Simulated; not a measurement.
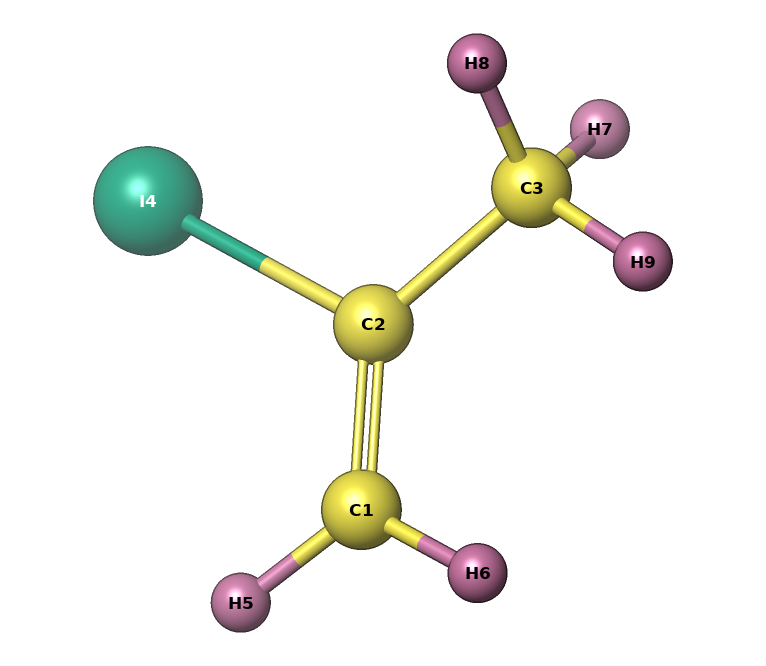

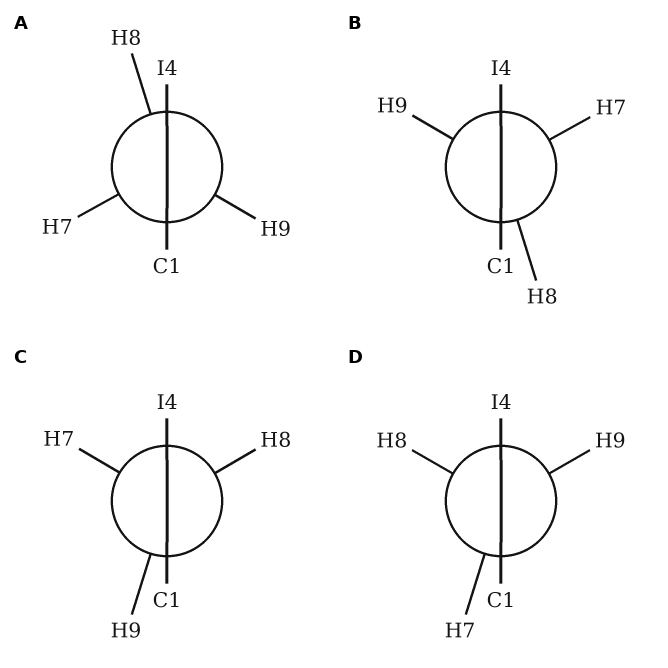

Depth is shown by fading: the farther an atom, the more it takes the colour of the background. Bonds that would overlap in a projection are set slightly apart. The computed structure is the end point of a PBE-D4/def2-SVP optimisation. No frequency run is at hand to confirm it as a minimum.

Which Newman projection shows the view along C2–C3, with C2 in front?

Answer. C. The torsion angle I4–C2–C3–H7 is −59°, synclinal (gauche).

Timing: the run behind this (9 atoms in its input) took 8.5 s of wall time on 4 threads of Arm Neoverse V1. The host was shared, so the time is rough. The program was a development build.
